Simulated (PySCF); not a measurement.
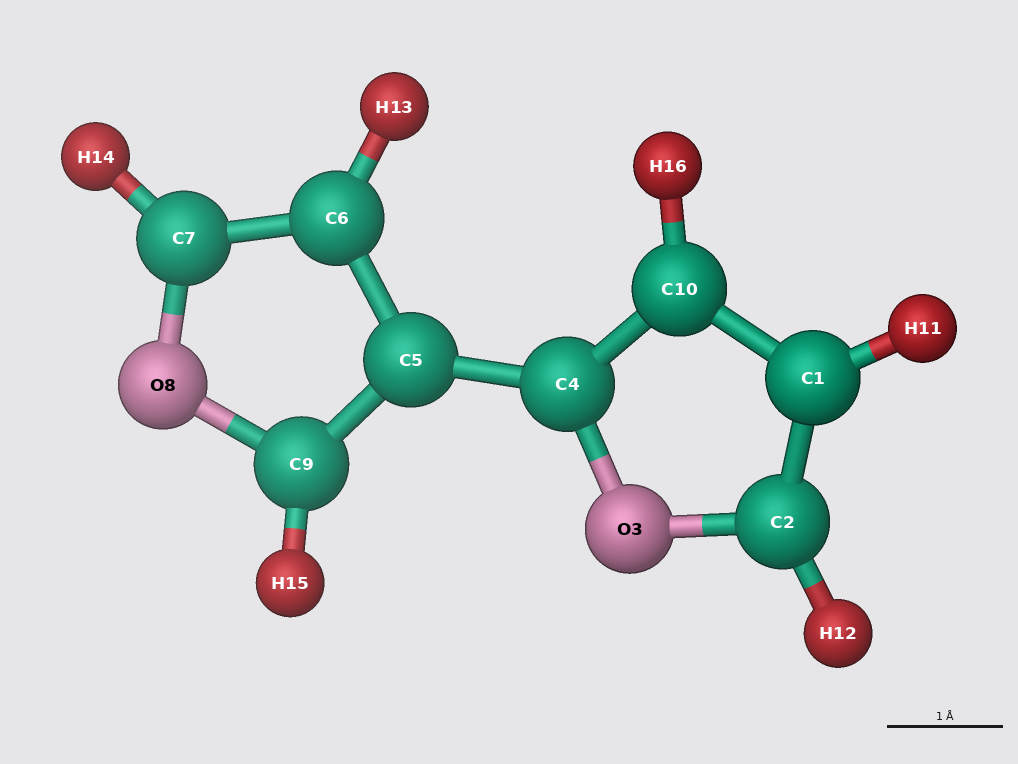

The view is orthographic, and the bar gives the scale. Geometry: a frame of a GFN2-xTB molecular-dynamics simulation, not a minimum.

Reconstruct the coordinates (Å) as seen: x to the right, y up, z towards the viewer, origin at the mean of the atomic positions.

```xyz
16
C8H6O2
C    2.69  -0.17   0.81
C    2.42  -1.42   0.33
O    1.09  -1.49   0.03
C    0.55  -0.22   0.07
C   -0.82  -0.01  -0.23
C   -1.47   1.23  -0.32
C   -2.80   1.05  -0.55
O   -2.99  -0.23  -0.72
C   -1.78  -0.92  -0.62
C    1.53   0.61   0.62
H    3.65   0.26   1.05
H    2.91  -2.40   0.18
H   -0.96   2.20  -0.24
H   -3.57   1.77  -0.72
H   -1.87  -1.96  -0.47
H    1.42   1.68   0.79
```

Timing: the PBE0/pcSseg-1 NMR shielding run behind this (16 atoms in its input) took 24 s of wall time on one thread of Arm Neoverse V2, with a peak memory of 0.89 GiB. The host was shared with other jobs.
